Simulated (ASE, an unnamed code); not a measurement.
# Structural relaxation of rock-salt CaO, displaced supercell (64 atoms)

How does rock-salt CaO, displaced supercell (64 atoms) relax, and what do bonds and levels look like afterwards?

Method: Kohn-Sham DFT, PBE, PAW (set soft_2), plane waves, in the unnamed code.

## Step 1: Starting point

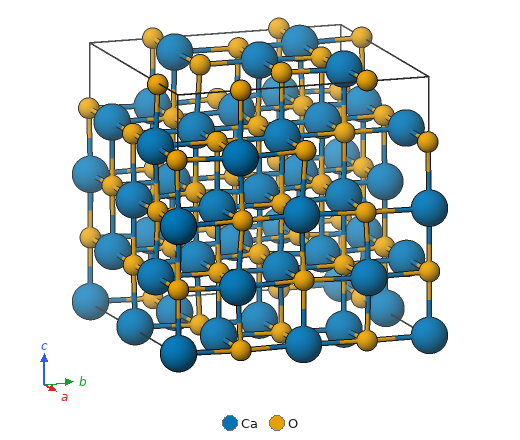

The starting structure, seen slightly off an axis (calcium blue, oxygen orange). Some periodic images of atoms are drawn too.

The cell holds 64 atoms: 32 Ca and 32 O. Cell: a = 9.622 Å, b = 9.622 Å, c = 9.622 Å, α = 90.0°, β = 90.0°, γ = 90.0°. It derives from CaO (rock-salt), repeated 2×2×2. Rock-salt CaO (a = 4.811 Å), 2 x 2 x 2 conventional cells; every coordinate displaced by a Gaussian of 0.05 Å.

Limits known from the start: Sampling is at Γ alone, for a cell whose shortest periodic width is 10 Å.

## Step 2: Single point at the start

The forces at the start show how far the geometry lies from a minimum of this functional.

Contents of input.yaml:

```yaml
crystal:
  lattice:
    - [9.622, 0.0, 0.0]
    - [0.0, 9.622, 0.0]
    - [0.0, 0.0, 9.622]
  atoms:
    - { symbol: Ca, position: [0.00189, 0.00183, 0.00555] }
    - { symbol: O, position: [0.25333, 0.99435, 0.00183] }
    - { symbol: Ca, position: [0.00163, 0.23763, 0.24385] }
    - { symbol: O, position: [0.2419, 0.24336, 0.2458] }
    - { symbol: Ca, position: [0.25493, 0.00234, 0.24927] }
    - { symbol: O, position: [0.00213, 0.00122, 0.2513] }
    - { symbol: Ca, position: [0.25117, 0.24953, 0.99743] }
    - { symbol: O, position: [0.00072, 0.25071, 0.00036] }
    - { symbol: Ca, position: [0.00251, 0.00175, 0.49474] }
    - { symbol: O, position: [0.25182, 0.00084, 0.50141] }
    - { symbol: Ca, position: [0.00314, 0.24728, 0.74176] }
    - { symbol: O, position: [0.25228, 0.24419, 0.74563] }
    - { symbol: Ca, position: [0.25551, 0.99901, 0.74692] }
    - { symbol: O, position: [0.9971, 0.99685, 0.74834] }
    - { symbol: Ca, position: [0.23816, 0.24339, 0.50015] }
    - { symbol: O, position: [0.00184, 0.25678, 0.4989] }
    - { symbol: Ca, position: [0.99478, 0.50227, 0.00421] }
    - { symbol: O, position: [0.24832, 0.50504, 0.99475] }
    - { symbol: Ca, position: [0.00334, 0.76015, 0.24574] }
    - { symbol: O, position: [0.24834, 0.74665, 0.2579] }
    - { symbol: Ca, position: [0.25399, 0.48609, 0.25031] }
    - { symbol: O, position: [0.00041, 0.50188, 0.25212] }
    - { symbol: Ca, position: [0.24564, 0.74988, 0.9943] }
    - { symbol: O, position: [0.00069, 0.75348, 0.00272] }
    - { symbol: Ca, position: [0.99568, 0.49386, 0.50415] }
    - { symbol: O, position: [0.24268, 0.49201, 0.50336] }
    - { symbol: Ca, position: [0.00748, 0.75556, 0.75513] }
    - { symbol: O, position: [0.25816, 0.75899, 0.75593] }
    - { symbol: Ca, position: [0.24741, 0.49728, 0.75576] }
    - { symbol: O, position: [0.99702, 0.50975, 0.74913] }
    - { symbol: Ca, position: [0.25365, 0.74534, 0.49981] }
    - { symbol: O, position: [0.00373, 0.74756, 0.49701] }
    - { symbol: Ca, position: [0.50493, 0.00295, 0.00969] }
    - { symbol: O, position: [0.7509, 0.00706, 0.98992] }
    - { symbol: Ca, position: [0.50207, 0.24824, 0.25136] }
    - { symbol: O, position: [0.75552, 0.24891, 0.25014] }
    - { symbol: Ca, position: [0.74253, 0.00152, 0.24968] }
    - { symbol: O, position: [0.49965, 0.99876, 0.24604] }
    - { symbol: Ca, position: [0.74911, 0.25019, 0.00631] }
    - { symbol: O, position: [0.51053, 0.25999, 0.99969] }
    - { symbol: Ca, position: [0.50506, 0.99844, 0.49769] }
    - { symbol: O, position: [0.74381, 0.00905, 0.50046] }
    - { symbol: Ca, position: [0.50465, 0.24655, 0.74821] }
    - { symbol: O, position: [0.74977, 0.2436, 0.75345] }
    - { symbol: Ca, position: [0.74786, 0.99791, 0.75234] }
    - { symbol: O, position: [0.4982, 0.9964, 0.75115] }
    - { symbol: Ca, position: [0.74755, 0.24487, 0.49796] }
    - { symbol: O, position: [0.4981, 0.24556, 0.50845] }
    - { symbol: Ca, position: [0.50271, 0.49924, 0.99967] }
    - { symbol: O, position: [0.7522, 0.50001, 0.00144] }
    - { symbol: Ca, position: [0.50102, 0.74874, 0.23735] }
    - { symbol: O, position: [0.74927, 0.74941, 0.24394] }
    - { symbol: Ca, position: [0.75788, 0.49392, 0.24681] }
    - { symbol: O, position: [0.50353, 0.49816, 0.25415] }
    - { symbol: Ca, position: [0.75224, 0.74868, 0.99758] }
    - { symbol: O, position: [0.50391, 0.74542, 0.99345] }
    - { symbol: Ca, position: [0.50178, 0.50235, 0.49382] }
    - { symbol: O, position: [0.74741, 0.50305, 0.49594] }
    - { symbol: Ca, position: [0.50048, 0.75039, 0.74977] }
    - { symbol: O, position: [0.75262, 0.75115, 0.75337] }
    - { symbol: Ca, position: [0.74813, 0.50355, 0.75223] }
    - { symbol: O, position: [0.50221, 0.49394, 0.74628] }
    - { symbol: Ca, position: [0.74586, 0.7497, 0.50566] }
    - { symbol: O, position: [0.50702, 0.74577, 0.50531] }
kpoints:
  mp_grid: { grid: [1, 1, 1] }
hamiltonian:
  xc: pbe
scf:
  occupations: { method: fermi_dirac, width: 0.05 }
output:
  forces: true
  stress: true
  populations: true
  dos:
    method: { smearing: { sigma: 0.08 } }
    de: 0.1
    projected: { site_lists: { Ca: [Ca], O: [O] } }
  eigenvalues: true
```

Started as:

```console
$ dft run input.yaml --threads 4 --pin off --max-ram 8192MiB --backend cpu --events-out ev --progress --plain --runs-dir out
```

Numbers of over 12 decimals in the logs are rounded to 6 here.

The program printed:

```text
Engine: dft, aarch64-unknown-linux-gnu
Pseudopotentials: kind: paw
Pseudopotential: Ca, paw, valence charge 10, recommended cutoff 420 eV (normal), Ca.paw
Pseudopotential: O, paw, valence charge 6, recommended cutoff 420 eV (normal), O.paw
Functional definition: PBE
  parameter kappa = 0.804
  parameter beta = 0.066725
  exchange = pbe_x(kappa = kappa, mu = beta*pi^2/3)
  correlation = pbe_c(beta = beta)
Crystal: 64 atoms, lattice volume = 890.833 Å³
Basis set: ecut = 420 eV, 17365 PW (Γ), exchange–correlation on 144×144×144 points (8 copies of the dense FFT grid, shifted against one another)
Bands: 320, of which v1, the nominal top of the filled ones, is band 256 counted from 1 (255 counted from 0)
Symmetry: 1 space group operations
Space group: P1 (ITA 1), of the structure as read, at distance tolerance 9.6e-5 Å
k-points: 1
Non-local potential: Ca, projectors of the file, l = 0: 3, l = 1: 2, l = 2: 2
Non-local potential: O, projectors of the file, l = 0: 2, l = 1: 2, l = 2: 1
PAW form: soft (Blöchl's): semilocal exchange-correlation on the pseudo side does not see the compensation charge
PAW one-centre angular grid: Ca, 110 points (default); XC on 64 Gauss nodes
PAW one-centre angular grid: O, 110 points (default); XC on 64 Gauss nodes
Initial density: superposition of atomic densities (neutral atoms: chi_scale 0, normalization atom), corrected by the library's trained network
Initial wavefunctions: pseudopotential atomic-orbital guess
Functional: x = pbe(κ = 0.804, μ = 0.219515), c = pbe(β = 0.066725)
SCF iter   1: F=—  HF=-76402.944022 eV  |F-HF|=—  |Δ(HF+E_count)|=         —  Δρ=3.32e-3  dr2=1.06e-1  ethr=1.77e-3  ⟨swp⟩=8.0  Hψ=1484  notcnv=0  defer=13
preconditioner: auto → Resta (q_TF=auto, 2.488 Å⁻¹)  ε∞=3.4  [insulator: Δε(μ)=3.509 eV  Ē_g=17.013 eV  σ=0.050 eV  W_gap=1.00  n_scr=250 (ndim 8)  ℏωp=26.3 eV  f_vac=0.000  D(μ)=0.00/eV (n_scr^D=0)  ε∞_Penn≈3.4]
SCF iter   2: F=—  HF=-76402.926970 eV  |F-HF|=—  |Δ(HF+E_count)|=   1.71e-2  Δρ=1.66e-3  dr2=1.32e-2  ethr=2.08e-5  ⟨swp⟩=2.0  Hψ=496  notcnv=0  defer=53
SCF iter   3: F=—  HF=-76402.925381 eV  |F-HF|=—  |Δ(HF+E_count)|=   1.59e-3  Δρ=5.10e-4  dr2=1.40e-3  ethr=2.58e-6  ⟨swp⟩=2.0  Hψ=392  notcnv=0  defer=53
SCF iter   4: F=—  HF=-76402.926258 eV  |F-HF|=—  |Δ(HF+E_count)|=   8.76e-4  Δρ=7.73e-5  dr2=4.23e-5  ethr=2.73e-7  ⟨swp⟩=3.0  Hψ=516  notcnv=0  defer=53
SCF iter   5: F=—  HF=-76402.928042 eV  |F-HF|=—  |Δ(HF+E_count)|=   1.78e-3  Δρ=5.17e-5  dr2=1.94e-5  ethr=8.25e-9  ⟨swp⟩=2.0  Hψ=521  notcnv=0  defer=53
SCF iter   6: F=—  HF=-76402.928042 eV  |F-HF|=—  |Δ(HF+E_count)|=   1.70e-7  Δρ=1.40e-5  dr2=1.27e-6  ethr=3.78e-9  ⟨swp⟩=2.0  Hψ=392  notcnv=0  defer=53
SCF iter   7: F=—  HF=-76402.928043 eV  |F-HF|=—  |Δ(HF+E_count)|=   1.05e-6  Δρ=3.77e-6  dr2=1.21e-7  ethr=2.47e-10  ⟨swp⟩=2.0  Hψ=378  notcnv=0  defer=53
SCF iter   8: F=-76402.928043 eV  HF=-76402.928043 eV  |F-HF|=3.65e-8  |Δ(HF+E_count)|=   6.14e-8  Δρ=2.80e-6  dr2=5.88e-8  ethr=1.95e-11  ⟨swp⟩=22.0  Hψ=1514  notcnv=0
SCF 1 converged in 8 iterations: F = -76402.928043 eV  dr2 = 5.88e-8
  greatest PAW one-centre occupation: 0.995 electrons in one spin orbital (limit 2), on the Ca atom at site 2 (counted from 0), in its partial waves of l = 0
SCF converged after 8 iterations
Free energy (F): -76402.928043 eV
Harris-Foulkes:  -76402.928043 eV  (|F-HF|=3.65e-8)
Internal energy: -76402.928043 eV  (E = F + TS)
E sigma→0 (E₀):  -76402.928043 eV
Fermi energy:    9.547505 eV
--- Per-component energies (eV) ---
  E_band       = -3240.158634
  E_kinetic    = 14606.418266
  E_local      = -28692.864839  (includes V_loc(G=0)·N_el)
  E_nonlocal   = 3568.779439
  E_hartree    = 9534.667910
  E_xc         = -6826.074296
  E_vxc        = -8588.220896  (∫ρ·V_xc dr)
  E_paw        = -32523.803552  (= ΣΔE_a)
  E_vpaw       = -3203.688689  (= ΣTr[D̂ρ^β])
  E_aug_tail   = 0.077787  (compensation charges beyond the density's cutoff)
  E_ewald      = -36070.128759
  E_smearing   = -0.000000  (= −TS)
  E_closure    = -0.000000  (closes the sum)
  Σ components = -76402.928043   (vs F -76402.928043, Δ=0.00e0)
--- Forces (eV/Å), atoms counted from 1 ---
  atom   1  Ca    -0.13904109     0.03798562    -0.78755107
  atom   2  O     -0.03631654     0.53029359     0.14778049
  atom   3  Ca    -0.17189605     1.08832611     0.27286562
  atom   4  O      0.72241560     0.09989739    -0.03181228
  atom   5  Ca    -0.15842103    -0.61666138     0.14355518
  atom   6  O     -0.19642365     0.00097428    -0.10594864
  atom   7  Ca    -0.13902887    -0.03959293    -0.29223622
  atom   8  O      0.28024689    -0.03143777    -0.03815066
  atom   9  Ca    -0.20843824    -0.67793796     0.56301204
  atom  10  O     -0.13865244    -0.12088823    -0.32566663
  atom  11  Ca    -0.54091738    -0.04045880     0.79485506
  atom  12  O     -0.32723202     0.24491479     0.50386870
  atom  13  Ca    -0.02365444     0.05471479     0.19553803
  atom  14  O      0.28724528     0.34645616    -0.04504515
[...]
atom  63  Ca     0.70733603    -0.25548687    -0.41497672
  atom  64  O     -0.34370288     0.31791262    -0.38911900
  max |Σ_I F_I| component: 5.64e-5 eV/Å
--- Stress (GPa, compression-positive) ---
        2.819920      -0.016450      -0.006736
       -0.016450       3.062368       0.029085
       -0.006736       0.029085       2.989919
  P = ⅓ Tr σ = 2.9574 GPa (29.574 kbar)
--- Band table (eV) ---
  k-point 0: bands = ["-30.5374", "-30.3804", "-30.3394", "-30.1995", [... 304 levels ...], "14.9252", "14.9388", "14.9665", "14.9926", "15.0276", "15.0530", "15.0842", "15.2430", "15.2763", "15.3118", "15.3382", "15.3758"]
--- Löwdin populations: 64 sites ---
  site symbol       q [e]
     0     Ca      8.3460
     1      O      7.3369
     2     Ca      8.3418
[...]
63      O      7.3416
  spilling = 0.019652 (of n_electrons = 512.000000)
```

The job ended after 12 s (4 threads of Arm Neoverse V2, shared host; peak memory 1.1 GiB; 42 s of CPU time).

The run gave:

- free energy: -76402.9280 eV
- free energy per atom: -1193.7958 eV/atom
- SCF cycles: 8
- pressure: 2.957 GPa
- r.m.s. force component: 0.41 eV/Å
- longest force: 1.395 eV/Å
- Fermi energy: 9.548 eV
- gap (highest filled to lowest empty level): 3.441 eV
- spilling of the projection: 0.01965

The r.m.s. force component of 0.41 eV/Å and the pressure of 3.0 GPa set the starting point.

Length of the force by element:

```tsv
element	coordination	atoms	mean length of the force (eV/Å)	spread	least	most
Ca	all	32	0.720	0.348	0.117	1.39
O	all	32	0.552	0.252	0.145	1.11
```

## Step 3: Cell and atoms relaxed

Cell and atoms are freed together, to release stress as well as forces.

input.yaml, the sections that differ from step 2:

```yaml
output:
  forces: true
relax:
  f_tol: 0.05
  max_steps: 200
  cell: {}
# crystal, kpoints, hamiltonian, scf: as in step 2
```

The program printed:

```text
[...]
Crystal: 64 atoms, lattice volume = 890.833 Å³
Basis set: ecut = 420 eV, 17365 PW (Γ), exchange–correlation on 144×144×144 points (8 copies of the dense FFT grid, shifted against one another)
Bands: 320, of which v1, the nominal top of the filled ones, is band 256 counted from 1 (255 counted from 0)
Symmetry: 1 space group operations
[...]
k-points: 1
[...]
SCF iter   1: F=—  HF=-76402.944022 eV  |F-HF|=—  |Δ(HF+E_count)|=         —  Δρ=3.32e-3  dr2=1.06e-1  ethr=1.77e-3  ⟨swp⟩=8.0  Hψ=1484  notcnv=0  defer=13
[...]
SCF iter   8: F=-76402.928043 eV  HF=-76402.928043 eV  |F-HF|=3.65e-8  |Δ(HF+E_count)|=   6.15e-8  Δρ=2.80e-6  dr2=5.87e-8  ethr=1.95e-11  ⟨swp⟩=4.0  Hψ=805  notcnv=0
SCF 1 converged in 8 iterations: F = -76402.928043 eV  dr2 = 5.87e-8
[...]
relax step   1: F+E_penalty+E_count = -76402.92804334 eV  Δ(F+E_penalty+E_count) = +0.000e0 eV  max|allowed force component| = 1.342e0 eV/Å  Δτ_max = 0.0000 Å  P = +2.957 GPa  Ω = 890.833 Å³  (8 SCF iters, dr2 threshold 1.00e-7 eV, accepted)
[...]
relax step   2: F+E_penalty+E_count = -76403.69953726 eV  Δ(F+E_penalty+E_count) = -7.715e-1 eV  max|allowed force component| = 8.378e-1 eV/Å  Δτ_max = 0.1948 Å  P = -0.276 GPa  Ω = 913.036 Å³  energy of the carried Pulay correction = -5.929e-2 eV  (7 SCF iters, dr2 threshold 6.40e-6 eV, accepted)
[...]
relax step   3: F+E_penalty+E_count = -76404.47653586 eV  Δ(F+E_penalty+E_count) = -7.770e-1 eV  max|allowed force component| = 1.270e-2 eV/Å  Δτ_max = 0.1025 Å  P = +0.065 GPa  Ω = 908.940 Å³  energy of the carried Pulay correction = -4.846e-2 eV  (7 SCF iters, dr2 threshold 6.40e-6 eV, accepted)
[...]
relax step   4: F+E_penalty+E_count = -76404.47574719 eV  Δ(F+E_penalty+E_count) = +7.887e-4 eV  max|allowed force component| = 6.206e-4 eV/Å  Δτ_max = 0.0035 Å  P = +0.000 GPa  Ω = 909.466 Å³  energy of the carried Pulay correction = -4.985e-2 eV  (7 SCF iters, dr2 threshold 1.50e-8 eV, accepted)
relax step   5: F+E_penalty+E_count = -76404.54691886 eV  Δ(F+E_penalty+E_count) = -7.117e-2 eV  max|allowed force component| = 6.265e-4 eV/Å  Δτ_max = 0.0000 Å  P = +0.111 GPa  Ω = 909.466 Å³  stress off target by 1.12e-1 GPa  SCF on the basis re-selected at this cell (its energy is not comparable with the rows above)  (6 SCF iters)
[...]
relax step   6: F+E_penalty+E_count = -76404.54498475 eV  Δ(F+E_penalty+E_count) = +1.934e-3 eV  max|allowed force component| = 1.076e-3 eV/Å  Δτ_max = 0.0002 Å  P = +0.004 GPa  Ω = 910.378 Å³  energy of the carried Pulay correction = -2.261e-3 eV  (5 SCF iters, dr2 threshold 3.13e-8 eV, accepted)
[...]
relax step   7: F+E_penalty+E_count = -76404.54498476 eV  Δ(F+E_penalty+E_count) = -6.985e-9 eV  max|allowed force component| = 1.079e-3 eV/Å  Δτ_max = 0.0000 Å  P = +0.005 GPa  Ω = 910.378 Å³  stress off target by 5.65e-3 GPa  SCF on the basis re-selected at this cell (its energy is not comparable with the rows above)  (6 SCF iters)
[...]
SCF converged after 6 iterations
Free energy (F): -76404.544985 eV
[...]
Internal energy: -76404.544985 eV  (E = F + TS)
E sigma→0 (E₀):  -76404.544985 eV
Fermi energy:    9.279130 eV
[...]
--- Forces (eV/Å), atoms counted from 1 ---
  atom   1  Ca    -0.00004671    -0.00059305    -0.00001135
  atom   2  O      0.00008630     0.00015746     0.00013690
  atom   3  Ca     0.00001044    -0.00003839     0.00101623
  atom   4  O      0.00014127    -0.00014440     0.00020601
  atom   5  Ca    -0.00024617     0.00004602    -0.00025741
  atom   6  O     -0.00010086     0.00031117    -0.00021060
  atom   7  Ca     0.00029369    -0.00048320    -0.00004763
  atom   8  O      0.00002457     0.00003190     0.00003241
  atom   9  Ca    -0.00044573     0.00057326    -0.00023805
  atom  10  O     -0.00014703     0.00017865    -0.00007396
  atom  11  Ca    -0.00021768     0.00024349    -0.00012751
  atom  12  O      0.00006771    -0.00002079     0.00011701
  atom  13  Ca     0.00042417    -0.00000777     0.00046557
  atom  14  O      0.00017345     0.00038539     0.00004810
[...]
atom  63  Ca    -0.00026205     0.00007489    -0.00011743
  atom  64  O     -0.00028716     0.00027830     0.00001124
  max |Σ_I F_I| component: 2.78e-4 eV/Å
--- Stress (GPa, compression-positive) ---
        0.004986      -0.000306      -0.000338
       -0.000306       0.004908       0.000365
       -0.000338       0.000365       0.005034
  P = ⅓ Tr σ = 0.0050 GPa (0.050 kbar)
--- Relaxed structure (5 steps of the walk, 5 accepted, 2 SCFs on fresh bases) ---
  F+E_penalty+E_count = -76404.54498476 eV   max|allowed force component| = 1.079e-3 eV/Å   (the final SCF, on the basis selected at the relaxed cell)
  cell:  # Å, volume = 910.3780 Å³
    - [9.691862, 1.9647577652458768e-5, 2.1700709230088977e-5]
    - [1.9647577652458768e-5, 9.691867, -2.341454632318366e-5]
    - [2.1700709230088977e-5, -2.341454632318366e-5, 9.691859]
  atoms:
    - { symbol: Ca, position: [0.000784318, -0.000613428, -0.000236175] }
    - { symbol: O, position: [0.250778, 0.999378, -0.000237444] }
    - { symbol: Ca, position: [0.000779019, 0.249379, 0.249754] }
    - { symbol: O, position: [0.250778, 0.249381, 0.249757] }
[...]
- { symbol: O, position: [0.500787, 0.749375, 0.499762] }
```

Wall time 53 s (4 threads); peak memory 1.1 GiB.

The steps of the relaxation:

```tsv
step	energy less that of the first step (eV)	largest force component (eV/Å)	pressure (GPa)	volume (Å³)
1	0.0000	1.3417	2.96	890.83
2	-0.7715	0.8378	-0.28	913.04
3	-1.5485	0.0127	0.06	908.94
4	-1.5477	0.0006	0.00	909.47
5*	-1.6189	0.0006	0.11	909.47
6	-1.6169	0.0011	0.00	910.38
7*	-1.6169	0.0011	0.00	910.38
```

Relaxation steps marked * repeat the geometry before them on a plane-wave basis chosen anew for their cell, so energy and pressure can jump there.

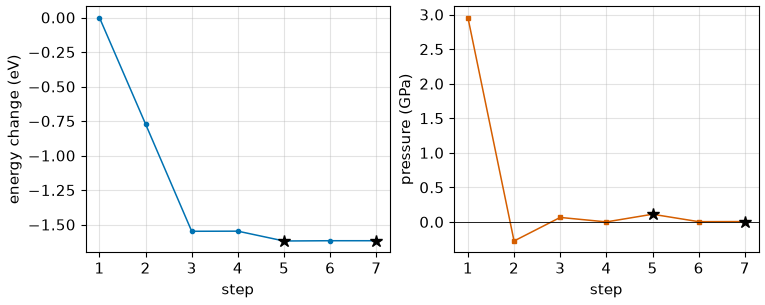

Energy and pressure along the relaxation. Stars mark steps on a basis chosen anew.

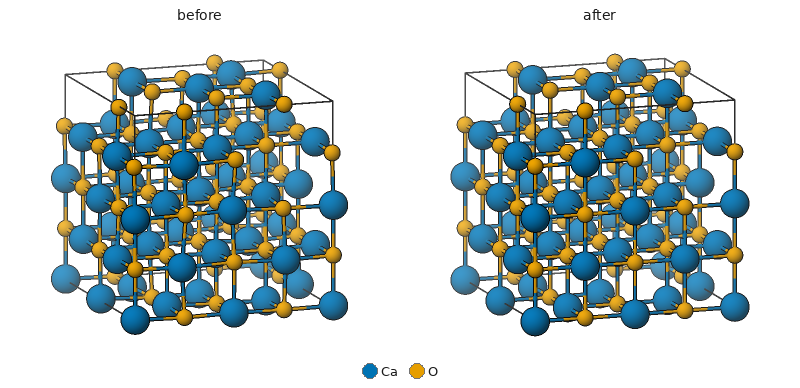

The structure before and after the relaxation, drawn at the same scale.

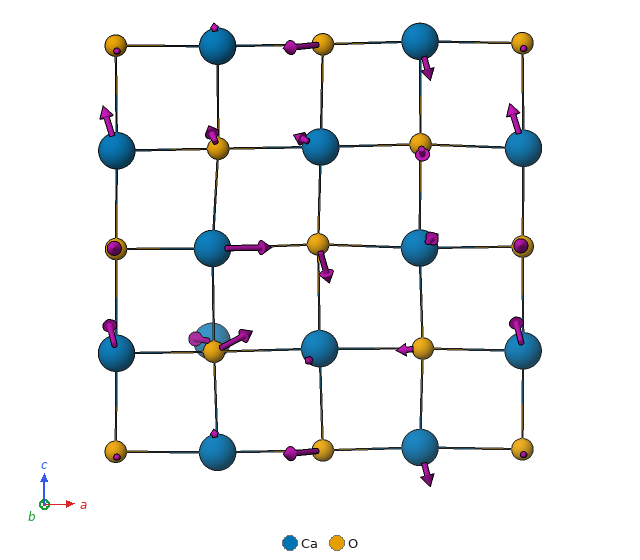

Displacements in the relaxation, exaggerated, measured against the changing cell; the longest in the cell stands for 0.14 Å. Drawn is a slice 4 Å thick, seen along the normal of the ac plane.

```tsv
cell as run	before	after	change
a (Å)	9.622	9.692	+0.7 %
b (Å)	9.622	9.692	+0.7 %
c (Å)	9.622	9.692	+0.7 %
volume (Å³/atom)	13.92	14.22	+2.2 %
```

The atoms that moved most (Å, as changes of fractional coordinates times the final cell):

```tsv
atom	dx	dy	dz	length
O40	-0.095	-0.103	0.001	0.140
Ca15	0.122	0.058	-0.004	0.135
Ca21	-0.031	0.129	-0.005	0.133
O28	-0.072	-0.093	-0.060	0.132
Ca3	-0.008	0.114	0.057	0.128
O34	-0.001	-0.074	0.095	0.121
Ca51	-0.002	0.006	0.120	0.120
O42	0.068	-0.094	-0.007	0.116
```

The relaxation changed the energy by -25.3 meV/atom, and atoms moved by 0.077 Å r.m.s., 0.14 Å at most.

[end of part 1 of 2]

[Logs are printed without paths, hosts, clocks, repeated set-up lines and the standing remarks that a program may print on its own settings, such as how far it seeks lower states.]

[Hosts, paths, dates, database ids (printed as entryN), source tags and the programs' standing remarks are cut or masked in the printed files.]
